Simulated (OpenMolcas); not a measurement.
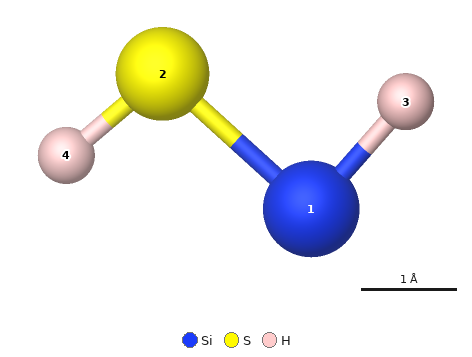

Fig. 1: The structure (ball-and-stick view, seen on its broad side; atoms are numbered from 1 in the order of the input).

# Single-point calculation, with input and output: SiH2S (part 1 of 2)

System: SiH2S, multiplicity 3, SMILES [SiH]S.
Method: CCSD(T)/STO-3G, ROHF (OpenMolcas 26.06).

The geometry is that of the parent species in another charge or spin state. The geometry comes from this level: PBE0-D4/def2-TZVP.

The program's output
```
--- Start Module: gateway ---

                                              &GATEWAY

                       available to each process: 1.9 GB of memory, 1 thread

 Basis Set     1 Label: SI.STO-3G
 Basis set is read from library:.
 basistype.tbl is not found

 Basis Set     2 Label: S.STO-3G
 Basis set is read from library:.
 basistype.tbl is not found

 Basis Set     3 Label: H.STO-3G
 Basis set is read from library:.
 basistype.tbl is not found

++    Symmetry information:
      ---------------------

                    Character Table for C1

                             E
                    a        1  x, y, xy, Rz, z, xz, Ry, yz, Rx, I
--

++    Basis set information:
      ----------------------

      Basis set label: SI.STO-3G.........

      Electronic valence basis set:
      ------------------
      Associated Effective Charge  14.000000 au
      Associated Actual Charge     14.000000 au
      Nuclear Model: Point charge

      Shell  nPrim  nBasis  Cartesian Spherical Contaminant
         s       9       3        X
         p       6       2        X

      Basis set label: S.STO-3G.........

      Electronic valence basis set:
      ------------------
      Associated Effective Charge  16.000000 au
      Associated Actual Charge     16.000000 au
      Nuclear Model: Point charge

      Shell  nPrim  nBasis  Cartesian Spherical Contaminant
         s       9       3        X
         p       6       2        X

      Basis set label: H.STO-3G.........

      Electronic valence basis set:
      ------------------
      Associated Effective Charge   1.000000 au
      Associated Actual Charge      1.000000 au
      Nuclear Model: Point charge

      Shell  nPrim  nBasis  Cartesian Spherical Contaminant
         s       3       1        X
--

++    Molecular structure info:
      -------------------------

                    ************************************************
                    **** Cartesian Coordinates / bohr, angstrom ****
                    ************************************************

     Center  Label                x              y              z                     x              y              z
        1      SI1             -0.496620      -2.030322       0.304435             -0.262800      -1.074400       0.161100
        2      S2               0.359993       1.811869      -0.390417              0.190500       0.958800      -0.206600
        3      H3               1.922796      -2.250286       1.854577              1.017500      -1.190800       0.981400
        4      H4              -1.681289       2.354599      -1.806956             -0.889700       1.246000      -0.956200

                    ***************************************
                    *    InterNuclear Distances / bohr    *
                    ***************************************

               1 SI1           2 S2            3 H3            4 H4
    1 SI1      0.000000
    2 S2       3.997379        0.000000
    3 H3       2.881823        4.897291        0.000000
    4 H4       5.008886        2.543220        6.899364        0.000000

                    *******************************************
                    *    InterNuclear Distances / angstrom    *
                    *******************************************

               1 SI1           2 S2            3 H3            4 H4
    1 SI1      0.000000
    2 S2       2.115322        0.000000
    3 H3       1.524995        2.591535        0.000000
    4 H4       2.650588        1.345814        3.650986        0.000000
--

            Nuclear Potential Energy             73.39307789 au

--- Stop Module: gateway /rc=_RC_ALL_IS_WELL_ ---

--- Start Module: seward ---

                                              &SEWARD

                       available to each process: 1.9 GB of memory, 1 thread

               SEWARD will generate:
                  Multipole Moment integrals up to order  2
                  Kinetic Energy integrals
                  Nuclear Attraction integrals (point charge)
                  One-Electron Hamiltonian integrals
                  Velocity integrals
                  Orbital angular momentum around ( -0.0345   0.0199  -0.0632 )
                  Velocity quadrupole around ( -0.0345   0.0199  -0.0632 )
                  Two-Electron Repulsion integrals

                   Integrals are discarded if absolute value <: 1.00E-14
                   Integral cutoff threshold is set to       <: 1.00E-16

            Nuclear Potential Energy             73.39307789 au

      Basis set specifications :
      Symmetry species         a
      Basis functions           20

--- Stop Module: seward /rc=_RC_ALL_IS_WELL_ ---

--- Start Module: scf ---

                                                &SCF

                       available to each process: 1.9 GB of memory, 1 thread

++    Input section:
      --------------

      Header of the integral files:

      Cartesian coordinates in angstrom:
      -----------------------------------------------------
      No.  Label        X            Y            Z
      -----------------------------------------------------
       1   SI1       -0.26280000  -1.07440000   0.16110000
       2   S2         0.19050000   0.95880000  -0.20660000
       3   H3         1.01750000  -1.19080000   0.98140000
       4   H4        -0.88970000   1.24600000  -0.95620000
      -----------------------------------------------------
      Nuclear repulsion energy =   73.39307789
--

++    Orbital specifications:
      -----------------------

      Symmetry species               1
                                     a
      Frozen orbitals                0
      Start temperature = 0.500
      End temperature   = 0.010
      Temperature Factor= 0.460
      Deleted orbitals               0
      Total number of orbitals      20
      Number of basis functions     20
--

      Molecular charge                           0.000

++    Optimization specifications:
      ----------------------------

      SCF Algorithm: Conventional USCF
      D(i)-D(i-1) density differences are used
      Number of density matrices in core                 5
      Maximum number of NDDO SCF iterations            400
      Maximum number of HF SCF iterations              400
      Threshold for SCF energy change             1.00E-10
      Threshold for density matrix                1.00E-07
      Threshold for Fock matrix                   1.00E-07
      Threshold for linear dependence             1.00E-09
      Threshold at which DIIS is turned on        1.50E-01
      Maximum depth in the DIIS procedure                5
      Maximum depth in the BFGS Hessian update          30
      Threshold at which QNR/C2DIIS is turned on  7.50E-02
      Threshold for Norm(delta) (QNR/C2DIIS)      1.00E-05
      All orbitals punched on: UHFORB
--

      Input vectors read from INPORB
      Orbital file label: *Guess orbitals

++ Convergence information
                               UHF SCF        iterations: Energy and convergence statistics

Iter     Tot. SCF        One-elec.       Two-elec.     Energy      Max Dij or  Max Fij      DNorm      TNorm      AccCon     Time
         Energy          Energy          Energy        Change      Delta Norm                                                in Sec.
   1  -677.113302035 -1092.475891276   341.969511350   0.00E+00    5.86E-02*   4.79E-01*    9.39E+00   9.83E+01   None         0.
   2  -678.448314828 -1095.477859399   343.636466679  -1.34E+00*   3.00E-01*   1.50E-01*    3.01E+00   9.86E+01   EDIIS        0.
   3  -679.237962142 -1093.146000568   340.514960534  -7.90E-01*   2.11E-01*   1.66E-01*    3.17E+00   9.81E+01   EDIIS        0.
   4  -679.693888810 -1095.312264352   342.225297651  -4.56E-01*   2.15E-01*   1.22E-01*    2.00E+00   9.85E+01   EDIIS        0.
   5  -679.818265954 -1094.451103237   341.239759391  -1.24E-01*   8.43E-02*   5.95E-02*    1.03E+00   9.83E+01   EDIIS        0.
   6  -679.825513398 -1094.533084786   341.314493496  -7.25E-03*   2.98E-02*   1.46E-02*    2.37E-01   9.83E+01   EDIIS        0.

       Fermi aufbau procedure completed!
      nOcc(alpha)=   17
      nOcc(beta) =   15

   7  -679.826481354 -1094.482312786   341.262753540  -9.68E-04*   1.54E-02*   1.12E-02*    1.08E-01   9.83E+01   c2DIIS       0.
   8  -679.827043084 -1094.472953436   341.252832461  -5.62E-04*   1.53E-02*   2.63E-03*    5.33E-02   9.83E+01   QNRc2DIIS    0.
   9  -679.827115688 -1094.464706743   341.244513163  -7.26E-05*   4.55E-02*   1.95E-03*    2.39E-02   9.83E+01   QNRc2DIIS    0.
  10  -679.827212286 -1094.455691753   341.235401575  -9.66E-05*   3.01E-03*   3.98E-04*    7.04E-02   9.83E+01   QNRc2DIIS    0.
  11  -679.827213873 -1094.456733312   341.236441547  -1.59E-06*   2.23E-03*   1.77E-04*    5.57E-03   9.83E+01   QNRc2DIIS    0.
  12  -679.827214347 -1094.456580715   341.236288476  -4.74E-07*   1.49E-03*   7.70E-05*    4.30E-03   9.83E+01   QNRc2DIIS    0.
  13  -679.827214460 -1094.456211221   341.235918869  -1.12E-07*   2.21E-04*   2.04E-05*    2.61E-03   9.83E+01   QNRc2DIIS    0.
  14  -679.827214464 -1094.456113159   341.235820803  -4.63E-09*   1.05E-04*   7.41E-06*    3.38E-04   9.83E+01   QNRc2DIIS    0.
  15  -679.827214465 -1094.456055852   341.235763496  -9.39E-10*   3.12E-05*   3.51E-06*    1.66E-04   9.83E+01   QNRc2DIIS    0.
  16  -679.827214465 -1094.456050376   341.235758019  -1.34E-10*   1.87E-05*   1.31E-06*    5.42E-05   9.83E+01   QNRc2DIIS    0.
  17  -679.827214465 -1094.456052893   341.235760536  -3.47E-11    5.36E-06    3.67E-07*    3.20E-05   9.83E+01   QNRc2DIIS    0.
  18  -679.827214465 -1094.456053140   341.235760783  -2.61E-12    6.28E-07    7.76E-08     9.54E-06   9.83E+01   QNRc2DIIS    0.

       Convergence after  18 Iterations
--

 *****************************************************************************************************************************
 *                                             SCF/KS-DFT Program, Final results                                             *
 *                                                       Final Results                                                       *
 *****************************************************************************************************************************

::    Total SCF energy                               -679.8272144653
      One-electron energy                           -1094.4560531398
      Two-electron energy                             341.2357607828
      Nuclear repulsion energy                         73.3930778917
      Kinetic energy (interpolated)                   671.9797893406
      Virial theorem                                    1.0116780672
      Total spin, S(S+1)                                2.0020062725
      Total spin, S                                     1.0006686085
      Max non-diagonal density matrix element           0.0000004173
      Max non-diagonal Fock matrix element              0.0000000438

      All orbitals with orbital energies smaller than  E(LUMO)+0.5 are printed

++    Molecular orbitals:
      -------------------

      Title: UHF orbitals (alpha)

      Molecular orbitals for symmetry species 1: a

          Orbital            1         2         3         4         5         6         7         8         9        10
          Energy          -90.6829  -67.8644   -8.5944   -6.2276   -6.2247   -6.2218   -5.8844   -3.9210   -3.9088   -3.8983
          Occ. No.          1.0000    1.0000    1.0000    1.0000    1.0000    1.0000    1.0000    1.0000    1.0000    1.0000

          Orbital           11        12        13        14        15        16        17        18        19        20
          Energy           -0.8704   -0.6218   -0.4269   -0.3514   -0.2997   -0.2836   -0.1576    0.4053    0.5176    0.5575
          Occ. No.          1.0000    1.0000    1.0000    1.0000    1.0000    1.0000    1.0000    0.0000    0.0000    0.0000

--

      All orbitals with orbital energies smaller than  E(LUMO)+0.5 are printed

++    Molecular orbitals:
      -------------------

      Title: UHF orbitals (beta)

      Molecular orbitals for symmetry species 1: a

          Orbital            1         2         3         4         5         6         7         8         9        10
          Energy          -90.6814  -67.8467   -8.5923   -6.2247   -6.2207   -6.2184   -5.8528   -3.8850   -3.8737   -3.8608
          Occ. No.          1.0000    1.0000    1.0000    1.0000    1.0000    1.0000    1.0000    1.0000    1.0000    1.0000

          Orbital           11        12        13        14        15        16        17        18        19        20
          Energy           -0.8477   -0.5166   -0.3836   -0.2914   -0.2491    0.1484    0.3327    0.4880    0.5282    0.6311
          Occ. No.          1.0000    1.0000    1.0000    1.0000    1.0000    0.0000    0.0000    0.0000    0.0000    0.0000

--

++    Molecular charges:
      ------------------

      Mulliken charges per centre and basis function type
      ---------------------------------------------------

                            SI1                     S2                      H3                      H4
                     alpha        beta       alpha        beta       alpha        beta       alpha        beta
      1s           2.8752      2.5083      2.9360      2.9384      0.5908      0.5642      0.5301      0.5318
      2px          1.6406      1.1281      1.6767      1.6519      0.0000      0.0000      0.0000      0.0000
      2pz          1.8118      1.1199      1.8348      1.8088      0.0000      0.0000      0.0000      0.0000
      2py          1.4445      1.1823      1.6595      1.5662      0.0000      0.0000      0.0000      0.0000
      Total        7.7721      5.9386      8.1070      7.9653      0.5908      0.5642      0.5301      0.5318
      Total             13.7107                 16.0724                  1.1551                  1.0619

      Charge            0.2893                 -0.0724                 -0.1551                 -0.0619

      Total electronic charge=   32.000000

      Total            charge=   -0.000000
--

++    Molecular orbitals:
      -------------------

      Title: Natural orbitals

      Molecular orbitals for symmetry species 1: a

          Orbital            1         2         3         4         5         6         7         8         9        10
          Energy          -90.6821  -67.8555   -8.5932   -6.2245   -6.2239   -6.2201   -5.8607   -3.8909   -3.8888   -3.8798
          Occ. No.          2.0000    2.0000    2.0000    2.0000    2.0000    2.0000    2.0000    2.0000    2.0000    2.0000

          Orbital           11        12        13        14        15        16        17        18        19        20
          Energy           -0.7884   -0.2633   -0.5277   -0.4557   -0.3754   -0.0948    0.0764    0.4888    0.5475    0.5242
          Occ. No.          2.0000    2.0000    1.9999    1.9997    1.9993    1.0000    1.0000    0.0007    0.0003    0.0001

--

++    Molecular properties:
      ---------------------

      Charge (e):
                      =   -0.0000
      Dipole Moment (debye):
      Origin of the operator (angstrom)=   -0.0183    0.0105   -0.0335
                   X= -1.8437E+00               Y= -1.6971E+00               Z= -5.8836E-01           Total=  2.5741E+00
      Quadrupole Moment (debye*angstrom):
      Origin of the operator (angstrom)=   -0.0183    0.0105   -0.0335
                  XX= -2.2708E+01              XY=  8.4183E-01              XZ=  1.6644E-01              YY= -2.1981E+01
                  YZ=  6.0253E-02              ZZ= -2.3338E+01
      In traceless form (debye*angstrom)
                  XX= -4.8646E-02              XY=  1.2627E+00              XZ=  2.4966E-01              YY=  1.0423E+00
                  YZ=  9.0379E-02              ZZ= -9.9369E-01
--

--- Stop Module: scf /rc=_RC_ALL_IS_WELL_ ---

--- Start Module: rasscf ---

                                              &RASSCF

                       available to each process: 1.9 GB of memory, 1 thread

      Header of the ONEINT file:
      --------------------------

      OrdInt status: non-squared

      Cartesian coordinates in angstrom:
      -----------------------------------------------------
      No.  Label        X            Y            Z
      -----------------------------------------------------
       1   SI1       -0.26280000  -1.07440000   0.16110000
       2   S2         0.19050000   0.95880000  -0.20660000
       3   H3         1.01750000  -1.19080000   0.98140000
       4   H4        -0.88970000   1.24600000  -0.95620000
      -----------------------------------------------------
      Nuclear repulsion energy =   73.39307789

++    Wave function specifications:
      -----------------------------

      Number of closed shell electrons          30
      Number of electrons in active shells       2
      Max number of holes in RAS1 space          0
      Max nr of electrons in RAS3 space          0
      Number of inactive orbitals               15
      Number of active orbitals                  2
      Number of secondary orbitals               3
      Spin quantum number                      1.0
      State symmetry                             1
--

++    Orbital specifications:
      -----------------------
```

Cost: the OpenMolcas run behind this (4 atoms in its input) took 2.8 s on one thread of Arm Neoverse V1. The command was `pymolcas run.inp > run.log`. The host was shared, so the time is rough.
